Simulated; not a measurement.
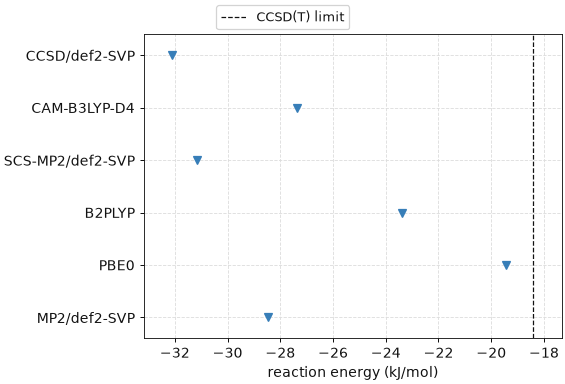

Electronic reaction energy of CH₅BClN (CB(N)Cl) + H₂O (O) → CH₆BNO (CB(N)O) + HCl (Cl) (SMILES in brackets) at several levels (functionals in def2-TZVPP unless a basis is named), isolated molecules at PBE0-D4 triple-zeta geometries, minima by their frequencies, no zero-point or thermal terms. The line is frozen-core CCSD(T) at the basis limit (scheme: direct). B2PLYP holds a correlation term that converges slowly with the basis, so part of the distance to the limit is basis error. No dispersion term is added to B2PLYP and PBE0. The distance of CCSD/def2-SVP, SCS-MP2/def2-SVP and MP2/def2-SVP to the limit includes basis error. The limit lies 4.1 kJ/mol from CCSD(T)/def2-TZVPP, so the line itself is uncertain by a part of that.

What range do the values span, the line included?

From −32.1 kJ/mol (CCSD/def2-SVP) to −18.4 kJ/mol (CCSD(T) limit).

Which level comes closest to the line (CCSD(T) limit), and which misses most?

Closest PBE0 (−19.5 kJ/mol), against −18.4 kJ/mol; farthest CCSD/def2-SVP (−32.1 kJ/mol).
